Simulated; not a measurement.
## Rh: geometry relaxation

System: Rh (9 atoms in the cell).
Method: DFT PBE, scalar-relativistic, plane waves, PAW.

The structure was built on a prototype by a generator; it need not be a known phase. The run did not end well. It belongs to a series of runs on one base structure; here: stacking ABABCACAB.

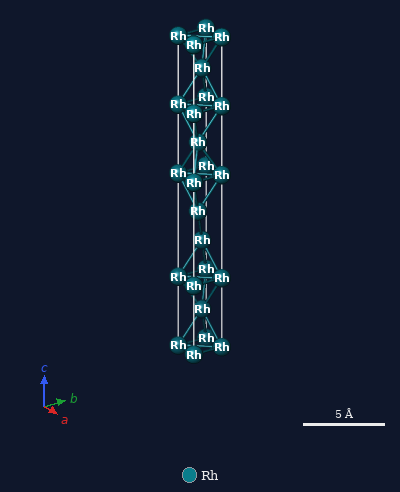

Figure 1. The input geometry (ball-and-stick view of the cell of the calculation, seen slightly off an axis). Near neighbours in the crystal (not all of them lie inside the picture): Rh has 12 Rh at 2.70 to 2.72 Å.

## Input
```yaml
crystal:
  lattice:
    - [2.7247109481, 0.0, 0.0]
    - [-1.3623554741, 2.3596688991, 0.0]
    - [0.0, 0.0, 19.7310904734]
  atoms:
    - { symbol: Rh, position: [0.0, 0.0, 0.0] }
    - { symbol: Rh, position: [0.3333333333, 0.6666666667, 0.1111111111] }
    - { symbol: Rh, position: [0.0, 0.0, 0.2222222222] }
    - { symbol: Rh, position: [0.3333333333, 0.6666666667, 0.3333333333] }
    - { symbol: Rh, position: [0.6666666667, 0.3333333333, 0.4444444444] }
    - { symbol: Rh, position: [0.0, 0.0, 0.5555555556] }
    - { symbol: Rh, position: [0.6666666667, 0.3333333333, 0.6666666667] }
    - { symbol: Rh, position: [0.0, 0.0, 0.7777777778] }
    - { symbol: Rh, position: [0.3333333333, 0.6666666667, 0.8888888889] }
basis:
  ecutwfc: 420
kpoints:
  mp_grid: { grid: [18, 18, 3] }
hamiltonian:
  xc: pbe
scf:
  occupations: { method: gaussian, width: 0.1 }
output:
  forces: true
  stress: true
  eigenvalues: true
  populations: true
  write_density: true
  write_potential: true
  elf: true
  volumetric_format: npy
relax:
  adjacent_minimum: "off"
  f_tol: 0.01
  max_steps: 45
  cell: { stress_tol: 0.05 }
```

Hardware: 1 thread of Intel Xeon @ 2.50GHz (Skylake/Cascade Lake), 189 GiB of memory available, shared host.

Launched with:
```bash
dft run input.yaml --threads 1 --pin off --max-ram 2560MiB --backend cpu --events-out ev --progress --plain --runs-dir out
```

## Output
```
Engine: dft, x86_64-unknown-linux-gnu
Pseudopotentials: kind: paw
Pseudopotential: Rh, paw, valence charge 17, recommended cutoff 420 eV (normal), Rh.paw
Functional definition: PBE
  parameter kappa = 0.804
  parameter beta = 0.06672455060314922
  exchange = pbe_x(kappa = kappa, mu = beta*pi^2/3)
  correlation = pbe_c(beta = beta)
Crystal: 9 atoms, lattice volume = 126.859 Å³
Basis set: ecut = 420 eV, 2495 PW (Γ), exchange–correlation on 40×40×270 points (8 copies of the dense FFT grid, shifted against one another)
Bands: 92, of which v1, the nominal top of the filled ones, is band 77 counted from 1 (76 counted from 0)
Symmetry: 6 space group operations
Space group: P3m1 (ITA 156), of the structure as read, at distance tolerance 5.0e-5 Å
k-points: 101 of 972 (time reversal used)
Non-local potential: Rh, projectors of the file, l = 0: 3, l = 1: 2, l = 2: 2, l = 3: 1
PAW form: soft (Blöchl's): semilocal exchange-correlation on the pseudo side does not see the compensation charge
PAW one-centre angular grid: Rh, 590 points (default); XC on 64 Gauss nodes
Initial density: superposition of atomic densities (neutral atoms: chi_scale 0, normalization atom), corrected by the library's trained network
Initial wavefunctions: pseudopotential atomic-orbital guess
Functional: x = pbe(κ = 0.804, μ = 0.2195149727645171), c = pbe(β = 0.06672455060314922)
SCF iter   1: F=—  HF=-57625.783492 eV  |F-HF|=—  |Δ(HF+E_count)|=         —  Δρ=1.08e-2  dr2=2.53e0  ethr=1.77e-3  ⟨swp⟩=5.8  Hψ=29737  notcnv=0  defer=136
preconditioner: auto → Kerker (q_TF=auto, 2.815 Å⁻¹)  [metal: Δε(μ)=0.001 eV  Ē_g=6.214 eV  σ=0.100 eV  W_gap=0.00  n_scr=46 (ndim 8)  ℏωp=29.7 eV  f_vac=0.000  D(μ)=15.23/eV (n_scr^D=208)]
SCF iter   2: F=—  HF=-57625.782189 eV  |F-HF|=—  |Δ(HF+E_count)|=   1.30e-3  Δρ=5.04e-3  dr2=7.19e-1  ethr=1.65e-3  ⟨swp⟩=1.0  Hψ=10706  notcnv=0  defer=138
SCF iter   3: F=—  HF=-57625.781068 eV  |F-HF|=—  |Δ(HF+E_count)|=   1.12e-3  Δρ=7.27e-4  dr2=3.52e-2  ethr=4.70e-4  ⟨swp⟩=1.0  Hψ=8844  notcnv=0  defer=144
SCF iter   4: F=—  HF=-57625.780752 eV  |F-HF|=—  |Δ(HF+E_count)|=   3.17e-4  Δρ=2.40e-4  dr2=2.46e-3  ethr=2.30e-5  ⟨swp⟩=1.0  Hψ=8844  notcnv=0  defer=144
SCF iter   5: F=—  HF=-57625.780726 eV  |F-HF|=—  |Δ(HF+E_count)|=   2.56e-5  Δρ=7.15e-5  dr2=9.30e-5  ethr=1.61e-6  ⟨swp⟩=1.0  Hψ=8844  notcnv=0  defer=144
SCF iter   6: F=—  HF=-57625.780679 eV  |F-HF|=—  |Δ(HF+E_count)|=   4.70e-5  Δρ=2.19e-5  dr2=2.55e-6  ethr=6.08e-8  ⟨swp⟩=1.0  Hψ=8851  notcnv=0  defer=144
SCF iter   7: F=—  HF=-57625.780679 eV  |F-HF|=—  |Δ(HF+E_count)|=   1.08e-7  Δρ=6.50e-6  dr2=2.62e-7  ethr=1.67e-9  ⟨swp⟩=1.1  Hψ=8865  notcnv=0  defer=144
SCF iter   8: F=-57625.780679 eV  HF=-57625.780679 eV  |F-HF|=1.96e-8  |Δ(HF+E_count)|=   3.03e-9  Δρ=1.87e-6  dr2=2.15e-8  ethr=6.54e-11  ⟨swp⟩=12.0  Hψ=51258  notcnv=0
SCF 1 converged in 8 iterations: F = -57625.780679 eV  dr2 = 2.15e-8
  greatest PAW one-centre occupation: 1.000 electrons in one spin orbital (limit 2), on the Rh atom at site 3 (counted from 0), in its partial waves of l = 0
relax step   1: F+E_penalty+E_count = -57625.78067922 eV  Δ(F+E_penalty+E_count) = +0.000e0 eV  max|allowed force component| = 1.555e-1 eV/Å  Δτ_max = 0.0000 Å  P = -0.204 GPa  Ω = 126.859 Å³  (8 SCF iters, dr2 threshold 1.00e-7 eV, accepted)
Crystal: 9 atoms, lattice volume = 126.563 Å³
Basis set: ecut = 420 eV, 2509 PW (Γ), exchange–correlation on 40×40×270 points (8 copies of the dense FFT grid, shifted against one another)
Initial density: handed on by an earlier stage of this run
Initial wavefunctions: those handed on with the density
iter 1 solved again at ethr=1.60e-5 eV; its pass at ethr=3.10e-3 eV (dr2=2.45e-2 eV) is discarded
SCF iter   1: F=—  HF=-57625.791255 eV  |F-HF|=—  |Δ(HF+E_count)|=         —  Δρ=3.56e-3  dr2=2.49e-2  ethr=1.60e-5  ⟨swp⟩=2.1  Hψ=44226  notcnv=0
preconditioner: auto → Kerker (q_TF=auto, 2.816 Å⁻¹)  [metal: Δε(μ)=0.000 eV  Ē_g=6.231 eV  σ=0.100 eV  W_gap=0.00  n_scr=46 (ndim 8)  ℏωp=29.7 eV  f_vac=0.000  D(μ)=15.23/eV (n_scr^D=196)]
SCF iter   2: F=—  HF=-57625.790642 eV  |F-HF|=—  |Δ(HF+E_count)|=   6.13e-4  Δρ=1.60e-3  dr2=6.57e-3  ethr=1.60e-5  ⟨swp⟩=1.0  Hψ=9292  notcnv=0
SCF iter   3: F=—  HF=-57625.790483 eV  |F-HF|=—  |Δ(HF+E_count)|=   1.59e-4  Δρ=2.64e-4  dr2=3.99e-4  ethr=4.29e-6  ⟨swp⟩=1.0  Hψ=9292  notcnv=0
SCF iter   4: F=—  HF=-57625.790357 eV  |F-HF|=—  |Δ(HF+E_count)|=   1.26e-4  Δρ=8.48e-5  dr2=3.54e-5  ethr=2.61e-7  ⟨swp⟩=1.0  Hψ=9292  notcnv=0
SCF iter   5: F=—  HF=-57625.790357 eV  |F-HF|=—  |Δ(HF+E_count)|=   4.29e-7  Δρ=2.04e-5  dr2=1.04e-5  ethr=2.32e-8  ⟨swp⟩=1.0  Hψ=9292  notcnv=0
SCF iter   6: F=-57625.790357 eV  HF=-57625.790357 eV  |F-HF|=1.60e-7  |Δ(HF+E_count)|=   9.67e-8  Δρ=7.91e-6  dr2=1.80e-7  ethr=5.88e-10  ⟨swp⟩=6.9  Hψ=55441  notcnv=0
SCF 2 converged in 6 iterations: F = -57625.790357 eV  dr2 = 1.80e-7
  greatest PAW one-centre occupation: 1.000 electrons in one spin orbital (limit 2), on the Rh atom at site 7 (counted from 0), in its partial waves of l = 0
relax step   2: F+E_penalty+E_count = -57625.79035676 eV  Δ(F+E_penalty+E_count) = -9.678e-3 eV  max|allowed force component| = 3.389e-2 eV/Å  Δτ_max = 0.0171 Å  P = +0.336 GPa  Ω = 126.563 Å³  energy of the carried Pulay correction = +1.983e-4 eV  (6 SCF iters, dr2 threshold 9.00e-7 eV, accepted)
Crystal: 9 atoms, lattice volume = 126.783 Å³
iter 1 solved again at ethr=1.45e-6 eV; its pass at ethr=3.10e-3 eV (dr2=2.21e-3 eV) is discarded
SCF iter   1: F=—  HF=-57625.791648 eV  |F-HF|=—  |Δ(HF+E_count)|=         —  Δρ=1.01e-3  dr2=1.94e-3  ethr=1.45e-6  ⟨swp⟩=2.0  Hψ=35883  notcnv=0
preconditioner: auto → Kerker (q_TF=auto, 2.815 Å⁻¹)  [metal: Δε(μ)=0.000 eV  Ē_g=6.218 eV  σ=0.100 eV  W_gap=0.00  n_scr=46 (ndim 8)  ℏωp=29.7 eV  f_vac=0.000  D(μ)=15.33/eV (n_scr^D=208)]
SCF iter   2: F=—  HF=-57625.791564 eV  |F-HF|=—  |Δ(HF+E_count)|=   8.39e-5  Δρ=5.05e-4  dr2=5.72e-4  ethr=1.27e-6  ⟨swp⟩=1.0  Hψ=9292  notcnv=0
SCF iter   3: F=—  HF=-57625.791418 eV  |F-HF|=—  |Δ(HF+E_count)|=   1.46e-4  Δρ=9.46e-5  dr2=4.54e-5  ethr=3.74e-7  ⟨swp⟩=1.0  Hψ=9292  notcnv=0
SCF iter   4: F=—  HF=-57625.791416 eV  |F-HF|=—  |Δ(HF+E_count)|=   1.88e-6  Δρ=3.27e-5  dr2=1.53e-6  ethr=2.97e-8  ⟨swp⟩=1.0  Hψ=9292  notcnv=0
SCF iter   5: F=—  HF=-57625.791416 eV  |F-HF|=—  |Δ(HF+E_count)|=   1.15e-8  Δρ=1.02e-5  dr2=2.13e-6  ethr=1.00e-9  ⟨swp⟩=2.6  Hψ=16966  notcnv=0
SCF iter   6: F=-57625.791416 eV  HF=-57625.791416 eV  |F-HF|=2.69e-7  |Δ(HF+E_count)|=   2.61e-8  Δρ=4.34e-6  dr2=2.77e-7  ethr=5.88e-10  ⟨swp⟩=6.1  Hψ=54735  notcnv=0
SCF 3 converged in 6 iterations: F = -57625.791416 eV  dr2 = 2.77e-7
  greatest PAW one-centre occupation: 1.000 electrons in one spin orbital (limit 2), on the Rh atom at site 4 (counted from 0), in its partial waves of l = 0
relax step   3: F+E_penalty+E_count = -57625.79141582 eV  Δ(F+E_penalty+E_count) = -1.059e-3 eV  max|allowed force component| = 5.538e-3 eV/Å  Δτ_max = 0.0061 Å  P = -0.109 GPa  Ω = 126.783 Å³  energy of the carried Pulay correction = +5.091e-5 eV  (6 SCF iters, dr2 threshold 9.00e-7 eV, accepted)
Crystal: 9 atoms, lattice volume = 126.719 Å³
iter 1 solved again at ethr=5.73e-9 eV; its pass at ethr=3.10e-3 eV (dr2=8.77e-6 eV) is discarded
SCF iter   1: F=—  HF=-57625.791596 eV  |F-HF|=—  |Δ(HF+E_count)|=         —  Δρ=8.48e-5  dr2=8.71e-6  ethr=5.73e-9  ⟨swp⟩=2.0  Hψ=35511  notcnv=0
preconditioner: auto → Kerker (q_TF=auto, 2.815 Å⁻¹)  [metal: Δε(μ)=0.001 eV  Ē_g=6.222 eV  σ=0.100 eV  W_gap=0.00  n_scr=46 (ndim 8)  ℏωp=29.7 eV  f_vac=0.000  D(μ)=15.31/eV (n_scr^D=208)]
SCF iter   2: F=—  HF=-57625.791480 eV  |F-HF|=—  |Δ(HF+E_count)|=   1.16e-4  Δρ=4.46e-5  dr2=2.40e-6  ethr=5.69e-9  ⟨swp⟩=1.0  Hψ=9292  notcnv=0
SCF iter   3: F=—  HF=-57625.791480 eV  |F-HF|=—  |Δ(HF+E_count)|=   3.13e-7  Δρ=8.94e-6  dr2=1.33e-7  ethr=1.57e-9  ⟨swp⟩=2.5  Hψ=13334  notcnv=0
iter 4 did not close the SCF: its close was put off for the readings that it lacked (scf_convergence_deferred on its scf_iter line)
SCF iter   4: F=-57625.791480 eV  HF=-57625.791480 eV  |F-HF|=1.82e-8  |Δ(HF+E_count)|=  7.28e-10  Δρ=1.32e-6  dr2=1.94e-8  ethr=8.70e-11  ⟨swp⟩=1.0  Hψ=9292  notcnv=0
iter 5 did not close the SCF: its close was put off for the readings that it lacked (scf_convergence_deferred on its scf_iter line)
SCF iter   5: F=-57625.791480 eV  HF=-57625.791480 eV  |F-HF|=3.86e-9  |Δ(HF+E_count)|=  3.57e-10  Δρ=7.44e-7  dr2=4.06e-9  ethr=1.27e-11  ⟨swp⟩=1.0  Hψ=9292  notcnv=0
```

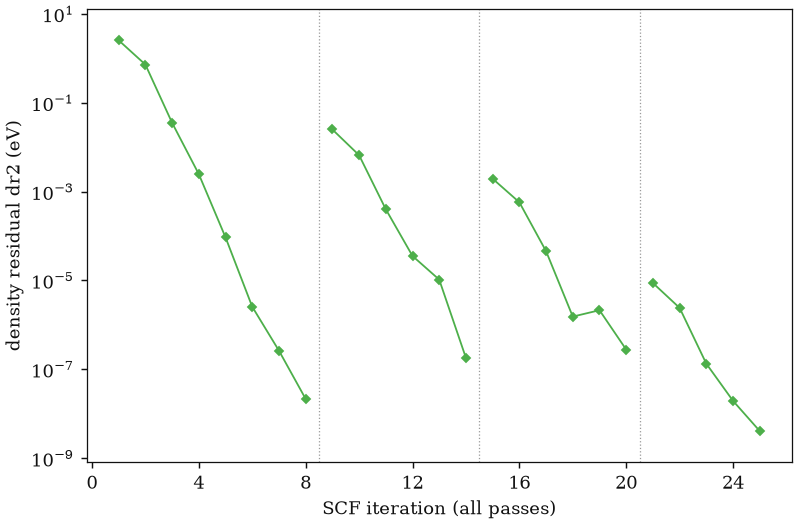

Figure 2. Convergence of the self-consistent field: density residual dr2 against the SCF iteration. Dotted lines part the SCF passes that the log prints in full.

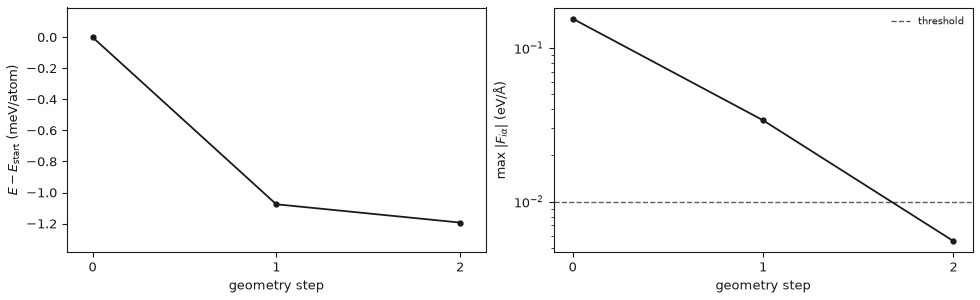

Figure 3. Progress of the relaxation, step by step (the first geometry is step 0 here and step 1 in the log).

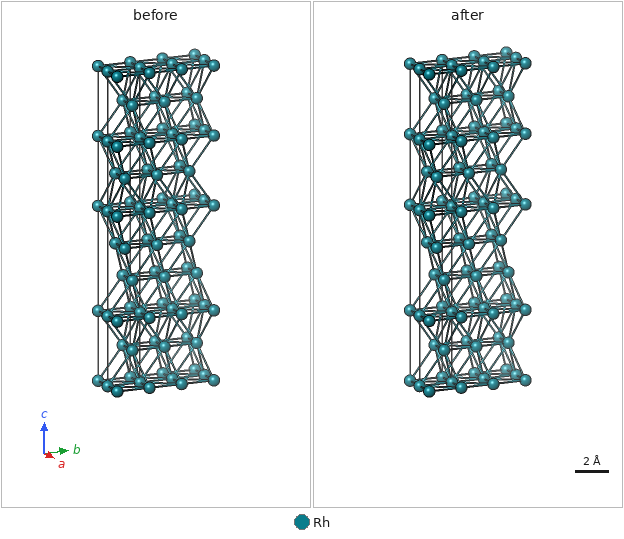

Figure 4. Before (left) and after (right) the relaxation, at one scale (ball-and-stick view of the cell of the calculation, repeated 2 × 3 × 1, seen slightly off an axis). The run was cut off at its time limit before the relaxation converged, so the last structure is only a point on the way. Rh7 moves most relative to the cell: 0.011 Å. Cell: a = b 2.725 → 2.714 Å (−0.4 %), c 19.731 → 19.872 Å (+0.7 %). Volume −0.1 %. Among the contacts that change: Rh6–Rh7 2.698 → 2.724 Å, Rh1–Rh9 2.698 → 2.715 Å, Rh1–Rh1 2.725 → 2.714 Å, Rh1–Rh2 2.698 → 2.702 Å. The space group stays P3m1 (No. 156). After 2 geometry steps the energy has fallen by 1.2 meV per atom. The largest force component goes from 0.16 to 0.0055 eV/Å. Pressure: −0.20 GPa at the start and −0.11 GPa at the end. (Atoms are counted from 1 in the order of the input.)

## Trajectory as extended XYZ (Å, eV, eV/Å), 3 frames, from step=1 to step=3
```
9
Lattice="2.7247 0.0000 0.0000 -1.3624 2.3597 0.0000 0.0000 0.0000 19.7311" Properties=species:S:1:pos:R:3:forces:R:3 step=1 energy=-57625.78068 pressure_GPa=-0.20
Rh    0.0000    0.0000    0.0000    0.0000   0.0000   0.0847
Rh    0.0000    1.5731    2.1923    0.0000   0.0000  -0.0623
Rh    0.0000    0.0000    4.3847    0.0000   0.0000   0.0010
Rh    0.0000    1.5731    6.5770    0.0000   0.0000   0.0322
Rh    1.3624    0.7866    8.7694    0.0000   0.0000  -0.0331
Rh    0.0000    0.0000   10.9617    0.0000   0.0000  -0.1079
Rh    1.3624    0.7866   13.1541    0.0000   0.0000   0.1555
Rh    0.0000    0.0000   15.3464    0.0000   0.0000   0.0023
Rh    0.0000    1.5731   17.5387    0.0000   0.0000  -0.0724
9
Lattice="2.7099 0.0000 0.0000 -1.3550 2.3469 0.0000 0.0000 0.0000 19.9003" Properties=species:S:1:pos:R:3:forces:R:3 step=2 energy=-57625.79036 pressure_GPa=0.34
Rh    0.0000    0.0000    0.0057    0.0000   0.0000  -0.0231
Rh    0.0000    1.5646    2.2050    0.0000   0.0000   0.0253
Rh    0.0000    0.0000    4.4178    0.0000   0.0000   0.0280
Rh    0.0000    1.5646    6.6303    0.0000   0.0000   0.0160
Rh    1.3550    0.7823    8.8357    0.0000   0.0000  -0.0026
Rh    0.0000    0.0000   11.0481    0.0000   0.0000   0.0093
Rh    1.3550    0.7823   13.2841    0.0000   0.0000  -0.0339
Rh    0.0000    0.0000   15.4863    0.0000   0.0000  -0.0088
Rh    0.0000    1.5646   17.6882    0.0000   0.0000  -0.0103
9
Lattice="2.7142 0.0000 0.0000 -1.3571 2.3506 0.0000 0.0000 0.0000 19.8717" Properties=species:S:1:pos:R:3:forces:R:3 step=3 energy=-57625.79142 pressure_GPa=-0.11
Rh    0.0000    0.0000    0.0042    0.0000   0.0000  -0.0008
Rh    0.0000    1.5671    2.2059    0.0000   0.0000  -0.0004
Rh    0.0000    0.0000    4.4176    0.0000   0.0000  -0.0028
Rh    0.0000    1.5671    6.6256    0.0000   0.0000  -0.0027
Rh    1.3571    0.7835    8.8250    0.0000   0.0000   0.0013
Rh    0.0000    0.0000   11.0314    0.0000   0.0000   0.0055
Rh    1.3571    0.7835   13.2592    0.0000   0.0000  -0.0018
Rh    0.0000    0.0000   15.4588    0.0000   0.0000   0.0004
Rh    0.0000    1.5671   17.6591    0.0000   0.0000   0.0012
```

## Outcome

```csv
quantity,value
outcome,stopped at the time limit
space group (tolerance 0.01 Å),P3m1 (156)
final cell,"a = 2.714 Å, b = 2.714 Å, c = 19.872 Å, α = 90.00°, β = 90.00°, γ = 120.00°"
wall time,13 min
peak memory,1 GiB
```

## What went wrong

The run was cut off by its time limit, so the output is incomplete.
